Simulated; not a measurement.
C2H4NO: several calculations on one system

Part 1: Relaxation

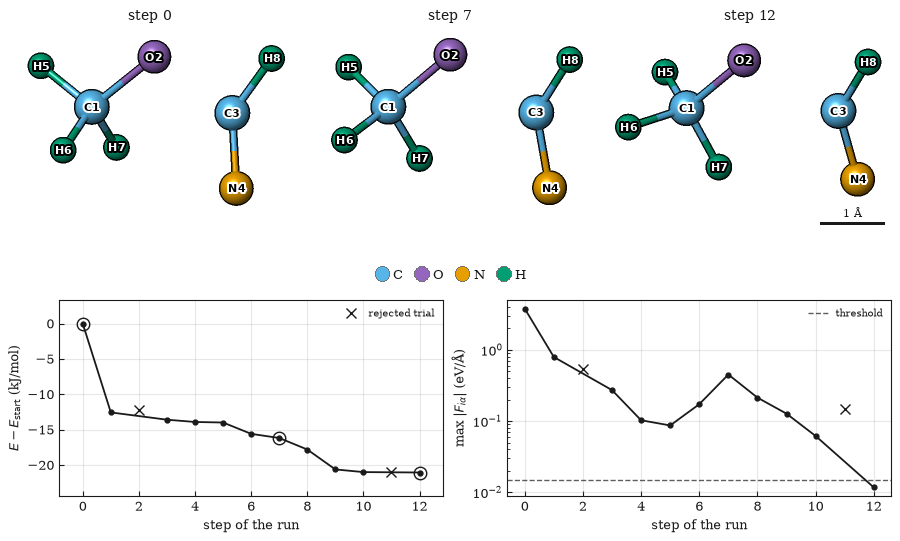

Frames of a relaxation of C2H4NO (charge −1), marked on the history of the run. The picture is a ball-and-stick view, seen at a tilt.

The run was meant to prepare an end point of a later path (torsion) calculation, from a guessed geometry; whether the relaxed structure still is that end point isn't judged here.

These are results of RKS B3LYP-D4/6-31G, not measurements. (no spin polarisation; force threshold 0.015 eV/Å; at most 40 steps)

### Describe the path.

N4 moves most after the best rigid fit: 0.71 Å. Largest moves by element: N 0.71 Å, H 0.66 Å, O 0.40 Å, C 0.16 Å. Near-neighbour distances that change, for instance: O2–C3 1.626 → 1.682 Å, C1–O2 1.369 → 1.420 Å, C3–N4 1.184 → 1.220 Å, C3–H8 1.109 → 1.098 Å. Among the angles between lasting bonds that change: O2–C1–H5 109.3° → 112.3°, O2–C1–H7 111.9° → 109.0°. After 10 accepted moves (12 points after the start) the energy has fallen by 21.1 kJ/mol. Largest force component: 3.8 eV/Å at the start, 0.012 eV/Å at the end. The line search rejected the trial steps at points 2, 11 of the run, counted from 0. Cost: 41 s on 1 thread of Arm Neoverse N1, on a shared host, peak memory 0.12 GiB. From step 0 to 7: N4 moves most (0.37 Å), energy −16.2 kJ/mol. From step 7 to 12: N4 moves most (0.36 Å), energy −4.88 kJ/mol.

```tsv
step	E − E(0), kJ/mol	largest force component, eV/Å	note
0	0.00	3.7958	
1	-12.56	0.7953	
2	-12.22	0.5425	rejected
3	-13.59	0.2727	
4	-13.91	0.1028	
5	-13.99	0.0869	
6	-15.59	0.1729	
7	-16.18	0.4510	
8	-17.81	0.2138	
9	-20.62	0.1272	
10	-21.00	0.0619	
11	-20.92	0.1503	rejected
12	-21.06	0.0117
```

Limits of the set-up: the basis has no diffuse functions, which an anion needs.

Part 2: Relaxation

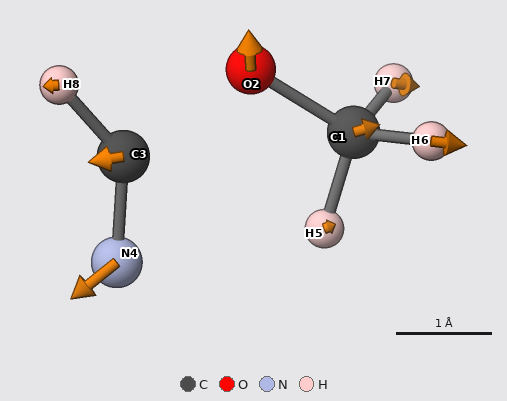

This is a relaxation of C2H4NO (charge −1). The starting structure is drawn; orange arrows show the displacements, 10 times their true length. The two geometries are superimposed by the best rigid fit.

A ball-and-stick model, seen at a tilt.

The run was meant to prepare an end point of a later path (torsion) calculation, from a guessed geometry; whether the relaxed structure still is that end point isn't judged here.

All numbers below come from an electronic-structure code, RKS B3LYP-D4/6-31G. Settings: no spin polarisation; force threshold 0.015 eV/Å; at most 40 steps.

Describe the change and its energy.

The atom that moves furthest after the best rigid fit is N4 (0.064 Å). Largest moves by element: N 0.064 Å, O 0.048 Å, H 0.040 Å, C 0.039 Å. Near-neighbour distances that change, for instance: O2–C3 1.626 → 1.683 Å, C1–O2 1.369 → 1.420 Å, C3–N4 1.183 → 1.220 Å, C3–H8 1.109 → 1.098 Å. The energy falls by 13.7 kJ/mol in 4 accepted moves (6 points after the start). The largest force component goes from 3 to 0.0051 eV/Å. The line search rejected the trial steps at points 2, 5 of the run, counted from 0.

Limits of the set-up: the basis has no diffuse functions, which an anion needs.

Part 3: Path

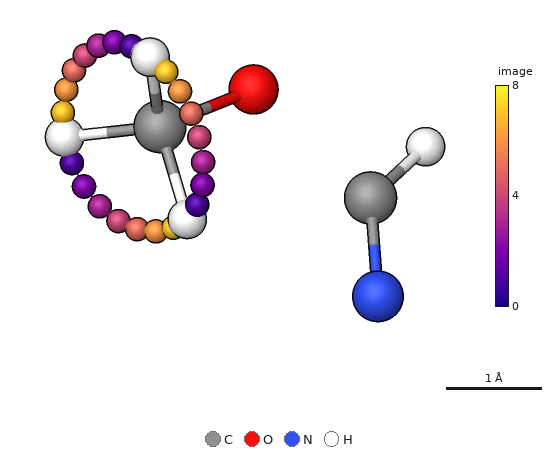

A nudged-elastic-band calculation for C2H4NO (charge −1). Images are numbered from 0 (start) to 8 (end). The start is drawn whole; smaller spheres mark the moving atoms (H) in the later images, joined by lines and coloured by the number of the image. A ball-and-stick model, seen at a tilt.

Level of theory: RKS B3LYP-D4/6-31G.

Input
```yaml
crystal:
  periodic: [false, false, false]
  atoms:
    - { symbol: C, position_ang: [0.254706, 0.952107, -0.439344] }
    - { symbol: O, position_ang: [0.437979, -0.439815, -0.652902] }
    - { symbol: C, position_ang: [-0.317158, -1.335363, 0.554334] }
    - { symbol: "N", position_ang: [-0.946753, -0.894286, 1.50128] }
    - { symbol: H, position_ang: [-0.26654, 1.442509, -1.287647] }
    - { symbol: H, position_ang: [1.216906, 1.487382, -0.298405] }
    - { symbol: H, position_ang: [-0.356853, 1.100233, 0.473318] }
    - { symbol: H, position_ang: [-0.022286, -2.312777, 0.149356] }
total_charge: -1
basis:
  gaussian: { orbitals: "6-31G" }
hamiltonian:
  xc: b3lyp
  dispersion: d4
neb:
  order_check: false
  images: 7
  f_tol: 0.05
  max_iterations: 60
  initial_path: idpp
  final_atoms:
    - { symbol: C, position_ang: [0.36898346, 0.98177601, -0.25383369] }
    - { symbol: O, position_ang: [0.83667071, -0.33572053, -0.0054215] }
    - { symbol: C, position_ang: [-0.44452781, -1.36886958, 0.34729237] }
    - { symbol: "N", position_ang: [-1.62675797, -1.07247741, 0.39378843] }
    - { symbol: H, position_ang: [-0.7347993, 0.99899677, -0.15163901] }
    - { symbol: H, position_ang: [0.62479324, 1.33446088, -1.27458062] }
    - { symbol: H, position_ang: [0.79167188, 1.72029593, 0.45860189] }
    - { symbol: H, position_ang: [0.1839668, -2.25847207, 0.48578214] }
```

Run as
```bash
dft run input.yaml --threads 1 --pin off --max-ram 2048MiB --backend cpu --events-out ev --progress --plain --runs-dir out
```

What moves, how far, and at what cost in energy?

The motion is a rotation about the C–O bond. No bond forms or breaks between the ends. Bond angles that change up to the highest image, for instance: O–C–H 109.0° → 112.9°, O–C–H 112.3° → 108.7°. The barrier is about 1.76 kcal/mol in both directions, with image 4 at the top; the ends have the same energy. The band is converged.

Limits of the set-up: the basis has no diffuse functions, which an anion needs.

The run took 5.7 min on 1 thread of Arm Neoverse N1 (shared host), peak memory 0.1 GiB.
